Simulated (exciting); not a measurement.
## A series of single points on Ag

System: Ag (1 atom in the cell).
Method: Kohn-Sham DFT of a periodic cell, PBE, all-electron LAPW+lo, shipped species files, no spin polarisation (exciting sodium).

The 7 runs differ only in the geometry, by an even scaling of the cell at fixed fractional positions. The structure was built on a prototype by a generator; it need not be a known phase.

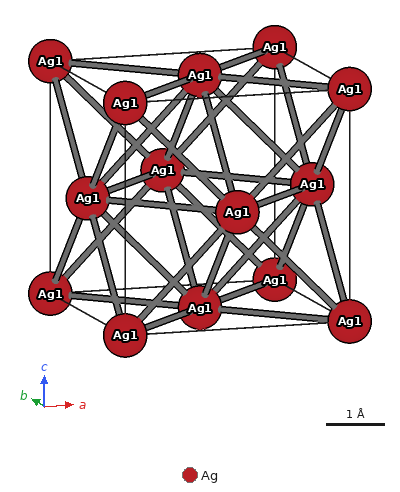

Figure 1. The structure of run 4 (ball-and-stick view of the cell 4 times as large as that of the calculation, set on its symmetry axes, seen slightly off an axis; atoms are numbered from 1 in the order of the input).

**Input of run 4**
```
<input>
  <title>Ag</title>
  <structure speciespath="./" tshift="false">
    <crystal scale="1">
      <basevect>0.000000000000 3.919839412889 3.919839412889</basevect>
      <basevect>3.919839412889 0.000000000000 3.919839412889</basevect>
      <basevect>3.919839412889 3.919839412889 0.000000000000</basevect>
    </crystal>
    <species speciesfile="Ag.xml" rmt="2.3">
      <atom coord="0.000000000000 0.000000000000 0.000000000000"/>
    </species>
  </structure>
  <groundstate do="fromscratch" ngridk="12 12 12" rgkmax="8" gmaxvr="14" lmaxapw="10" lmaxmat="10" lmaxvr="8" xctype="GGA_PBE" stype="Fermi Dirac" swidth="0.00183747" nempty="12" ValenceRelativity="iora*" epsengy="1e-06" epspot="1e-06" maxscl="80" outputlevel="normal"/>
</input>
```

Command:
```bash
OMP_NUM_THREADS=1 exciting_smp
```

Lattice vectors (Å) and fractional positions of run 4:
```
   0.000000    2.074290    2.074290
   2.074290    0.000000    2.074290
   2.074290    2.074290    0.000000
Ag  0.000000  0.000000  0.000000
```

Run 6 has the same physical settings and fractional positions; its lattice vectors (Å) are:
```
   0.000000    2.101586    2.101586
   2.101586    0.000000    2.101586
   2.101586    2.101586    0.000000
```

**Results, with one run withheld**

| run | volume per atom (Å³) | free energy per atom, from the lowest run given (meV) |
| --- | --- | --- |
| 1 | 16.779 | 19.50 |
| 2 | 17.136 | 8.04 |
| 3 | 17.493 | 0.95 |
| 4 | 17.850 | 0.00 |
| 5 | 18.207 | 3.30 |
| 6 | 18.564 | ? |
| 7 | 18.921 | 19.25 |

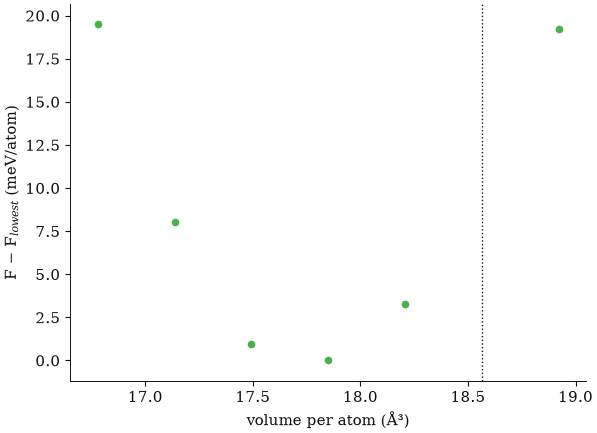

Figure 2. Free energy per atom of the runs given; the dotted line marks run 6.

Estimate the energy of run 6 from the others.

A cubic polynomial in V^(−2/3) (the Birch–Murnaghan form), fitted to the 6 runs given, misses them by at most 0.46 meV per atom. With x = V^(−2/3) − 0.14719 Å⁻², it reads F = 0.046125 + 381.09 x + 5.7315e+05 x² + 5.8108e+06 x³ (meV per atom). At run 6 it gives 9.66 meV per atom, and the run itself gives 9.58. The fit has its minimum at 17.769 Å³ per atom, where V d²F/dV² gives 98.1 GPa: the bulk modulus at this level, since symmetry fixes the shape and the positions.

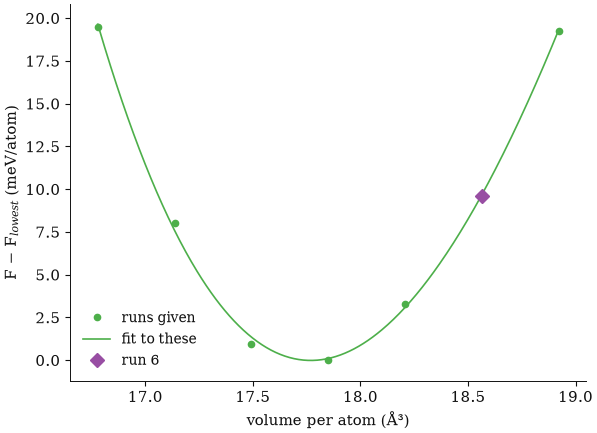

Figure 3. The fit and the withheld run.

**Some lines of the output (run 6)**
```
[...]
 Total energy                               :     -5317.30210870
 Fermi energy                               :         0.24279007
 DOS at Fermi energy (states/Ha/cell)       :         8.39235581
 Absolute change in total energy   (target) :  0.127269E-03  ( 0.100000E-05)
 Total energy                               :     -5317.30210483
 DOS at Fermi energy (states/Ha/cell)       :         8.39235794
 Absolute change in total energy   (target) :  0.386802E-05  ( 0.100000E-05)
 Total energy                               :     -5317.30210359
 DOS at Fermi energy (states/Ha/cell)       :         8.39235886
 Absolute change in total energy   (target) :  0.124054E-05  ( 0.100000E-05)
 Total energy                               :     -5317.30210372
 DOS at Fermi energy (states/Ha/cell)       :         8.39235881
 Absolute change in total energy   (target) :  0.137037E-06  ( 0.100000E-05)
 Absolute change in total energy   (target) :  0.171894E-09  ( 0.100000E-05)
```

Time and hardware: 7 timed runs behind this (PBE equation of state) needed 13 to 16 s of wall time each (median 14 s), on one thread of Intel Xeon 6975P-C (Granite Rapids). The hosts were shared, so the times are rough.
